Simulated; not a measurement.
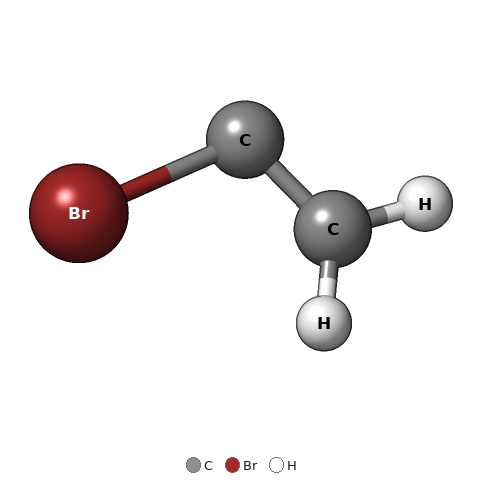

The species has charge −1 and is a spin singlet. Computed geometry: PBE0-D4/def2-TZVPD optimisation. No frequency run is at hand to confirm it as a minimum. Properties computed with RKS PBE0-D4/def2-TZVPPD.

What is the HOMO energy (Kohn–Sham orbital)?

−0.76 eV.

Timing: the PBE0-D4/def2-TZVPPD run behind this (5 atoms in its input) took 2.8 s of wall time on 2 threads of Arm Neoverse V1. The host was shared, so the time is rough. The program was a development build.
